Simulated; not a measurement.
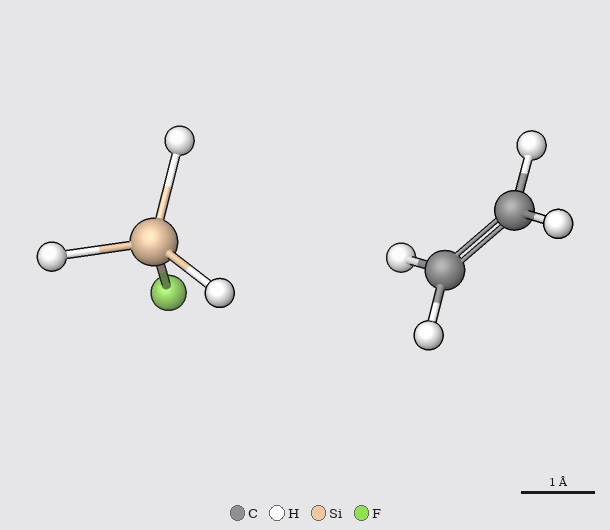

The picture shows the input geometry.

Input:

```yaml
crystal:
  periodic: [false, false, false]
  atoms:
    - {symbol: C, position_ang: [-0.202900, -0.391200, -1.539800]}
    - {symbol: C, position_ang: [-0.005600, 0.427300, -2.552200]}
    - {symbol: H, position_ang: [-0.962400, -0.217000, -0.794500]}
    - {symbol: H, position_ang: [0.386900, -1.285000, -1.410400]}
    - {symbol: H, position_ang: [0.750500, 0.239700, -3.296300]}
    - {symbol: H, position_ang: [-0.595600, 1.317900, -2.694500]}
    - {symbol: Si, position_ang: [0.211700, 0.023700, 2.454000]}
    - {symbol: F, position_ang: [-1.231600, -0.682700, 2.508100]}
    - {symbol: H, position_ang: [0.937700, -0.681300, 1.409300]}
    - {symbol: H, position_ang: [0.768600, -0.167300, 3.784000]}
    - {symbol: H, position_ang: [-0.057300, 1.416000, 2.132300]}
basis:
  gaussian: {orbitals: def2-SVP}
hamiltonian: {xc: pbe, dispersion: d4}
relax: {f_tol: 0.03, max_steps: 250}
```

Command:

```sh
dft run in.yaml --threads 4 --pin off --events-out ev --progress --plain --max-ram 9574MiB
```

Result (its end):

```
mean field -12766.58599533 eV, -469.1633818255 hartree, gradient 1.3e-5 eV, S^2 0.000000; 1 other end points of the search recorded, 0 dependent functions left out
the calculation of the forces begins
reference -12766.58603153 eV, -469.1633831561 hartree; 21, 21 occupied and 74, 74 virtual orbitals, 1066 factors
Total energy: -12766.75273899 eV, -469.1695095421 hartree
Atom 0 at    -0.218806    -0.867519    -1.504775 Å, force     0.014715     0.004008    -0.021402 eV/Å
Atom 1 at    -0.184715     0.462926    -1.680879 Å, force    -0.013607    -0.012142     0.004487 eV/Å
Atom 2 at    -0.895631    -1.321701    -0.763474 Å, force     0.004857    -0.005863     0.003973 eV/Å
Atom 3 at     0.419997    -1.551429    -2.089956 Å, force    -0.023940     0.028158     0.019647 eV/Å
Atom 4 at     0.481952     0.936281    -2.420548 Å, force     0.002460     0.003398     0.005929 eV/Å
Atom 5 at    -0.832498     1.129901    -1.087931 Å, force     0.016467    -0.018364    -0.014520 eV/Å
Atom 6 at     0.290021     0.243005     1.916331 Å, force     0.006343     0.000206    -0.004711 eV/Å
Atom 7 at    -1.253650     0.173700     1.349582 Å, force     0.009743     0.002083     0.005522 eV/Å
Atom 8 at     0.990454    -1.042270     1.586221 Å, force    -0.009131     0.015458     0.006086 eV/Å
Atom 9 at     0.214236     0.423572     3.406470 Å, force     0.001688    -0.001413    -0.014353 eV/Å
Atom 10 at     0.988640     1.413632     1.288959 Å, force    -0.009594    -0.015531     0.009341 eV/Å
Dipole moment:     0.250250     0.006237     0.058202 e Å
```

Cost: the run behind this (11 atoms in its input) took 16 s of wall time on 4 threads of Intel Xeon 6975P-C. The host was shared with other jobs. The program was a development build.
